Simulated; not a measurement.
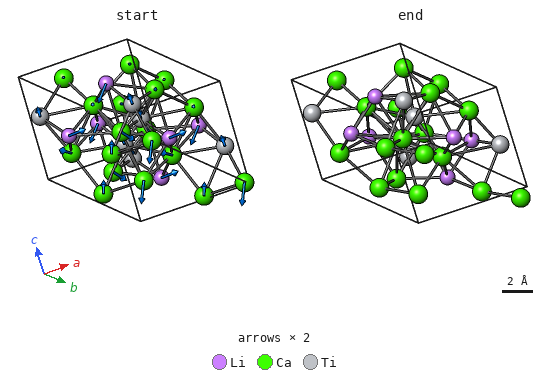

The structure of crystalline LiCa₄Ti (a generated structure, set up in P1) (coarse preliminary run) before (left) and after (right) a relaxation, at one scale. The blue arrows give the displacements (the part carried along by the change of the cell is left out), 2 times their true length.

Style: ball-and-stick. Shown: the conventional cell (2 times the calculation's cell), from a free direction. Lengths and directions refer to the drawn axes.

Case: elements placed on the fcc lattice with unlike neighbours, relaxed further on a centred mesh.

All numbers below come from DFT PBE, scalar-relativistic, plane waves, PAW.

Input file:
```yaml
crystal:
  lattice:
    - [-5.8945349835, -3.4919748655, 0.9119368548]
    - [-0.9125243011, 3.4925623118, 5.8945687151]
    - [-5.562713796, 4.0720905328, -5.5615726349]
  atoms:
    - { symbol: Li, position: [0.7163508963, 0.2820262783, 0.327135364] }
    - { symbol: Li, position: [0.2780425863, 0.7199377067, 0.6765943294] }
    - { symbol: Ca, position: [0.4368272262, 0.9362104013, 0.0274425315] }
    - { symbol: Ca, position: [0.9586017427, 0.0390704153, 0.9750268594] }
    - { symbol: Ca, position: [0.3480665191, 0.2003859393, 0.6566351273] }
    - { symbol: Ca, position: [0.1998718329, 0.3717461235, 0.341543605] }
    - { symbol: Ca, position: [0.5893171679, 0.4085691375, 0.9682593008] }
    - { symbol: Ca, position: [0.0617236441, 0.5608670129, 0.0273689527] }
    - { symbol: Ca, position: [0.7976409634, 0.6499764501, 0.6566325338] }
    - { symbol: Ca, position: [0.6263946955, 0.7983580338, 0.3415135213] }
    - { symbol: Ti, position: [0.8850566982, 0.1131406124, 0.590866867] }
    - { symbol: Ti, position: [0.0848317651, 0.9132462878, 0.4168563865] }
  symmetry: { detect: false }
basis:
  ecutwfc: 420
kpoints:
  mp_grid: { grid: [3, 3, 3] }
hamiltonian:
  xc: pbe
scf:
  occupations: { method: gaussian, width: 0.1 }
  lower_state_search: "off"
output:
  forces: true
  stress: true
  eigenvalues: true
relax:
  adjacent_minimum: "off"
  f_tol: 0.04
  max_steps: 25
  cell: { stress_tol: 0.3 }
```

Run as
```bash
dft run input.yaml --threads 4 --pin off --max-ram 9216MiB --backend cpu --events-out ev --progress --plain --runs-dir out
```

### What changed between the two?

The run was cut off at its time limit before the relaxation converged, so the last structure is only a point on the way. The atom that moves furthest relative to the cell is Ca4 (0.88 Å along [−1 0 −3]). Largest moves by element: Ca 0.88 Å, Li 0.79 Å, Ti 0.52 Å. The volume changes by +1.3 %, with a 9.921 → 9.915 Å (−0.1 %), b 9.626 → 10.014 Å (+4.0 %), c 8.858 → 8.717 Å (−1.6 %), β 107.9° → 109.5°. Among the contacts that change: Ca4–Ti11 5.276 → 3.838 Å, Li1–Li2 4.496 → 3.067 Å, Ca4–Ti11 (another image) 3.694 → 4.903 Å, Li2–Ca4 3.447 → 4.640 Å. Bond angles that change, for instance: Ca5–Li1–Ca9 74.9° → 107.6°, Ca4–Li1–Ti11 106.9° → 80.0°, Ca5–Li1–Ca10 101.4° → 125.5°. The space group stays Cm (No. 8). The energy falls by 12.3 meV per atom in 12 accepted moves (13 points after the start). The largest force component goes from 0.1 to 0.072 eV/Å. The pressure goes from 0.06 to 0.07 GPa. The line search rejected the trial step at point 12 of the run, counted from 0.

Timing: the PBE cell relaxation behind this (12 atoms in its input) was stopped at its time limit after 3.1 min of wall time on 4 threads of Arm Neoverse V1, with a peak memory of 1.1 GiB. The host was shared, so the time is rough. The program was a development build.
